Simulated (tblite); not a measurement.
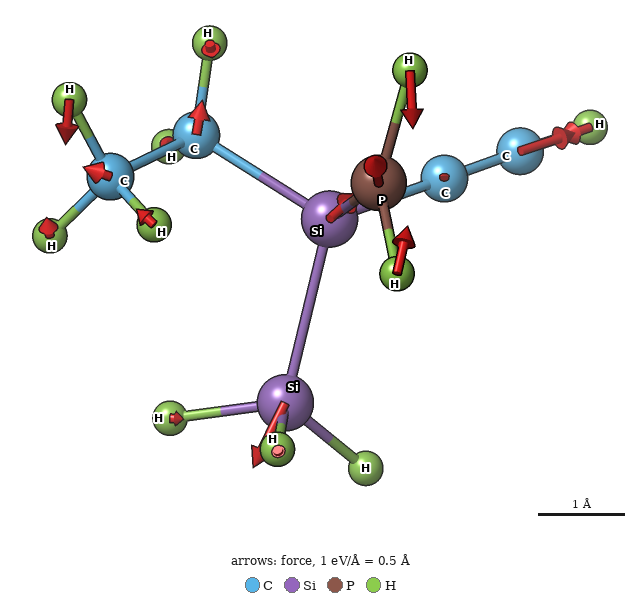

Starting geometry of C$_{4}$H$_{11}$PSi$_{2}$ with the computed forces as red arrows. Style: ball-and-stick. Shown at a tilt.

Theory: GFN2-xTB geometry optimisation, gas phase in tblite. 

What follows when this structure is relaxed?

It isn't relaxed: the largest force vector, on a Si atom, is 1.74 eV/Å. The final displacements follow the starting forces only in part (cosine between the two patterns 0.31). The energy falls by 168.4 kJ/mol in 141 geometry steps. The largest moves after the best rigid fit, 1.01 Å, are those of H atoms. By element the largest moves are H 1.01 Å, C 0.29 Å, P 0.29 Å, Si 0.22 Å. Some distances before and after: P–Si 2.140 → 2.273 Å, Si–Si 2.221 → 2.336 Å, C–Si 1.880 → 1.921 Å, H–P 1.417 → 1.383 Å. Among the angles between lasting bonds that change: H–P–H 119.7° → 92.0°, Si–P–H 119.7° → 93.9°, Si–P–H 119.8° → 95.0°. Among other motions, groups turn about C–C by about 40°.

Time and hardware: the GFN2-xTB geometry optimisation behind this (18 atoms in its input) took 2.3 s of wall time on one thread of Arm Neoverse N1, with a peak memory of 0.18 GiB. The host was shared, so the time is rough.
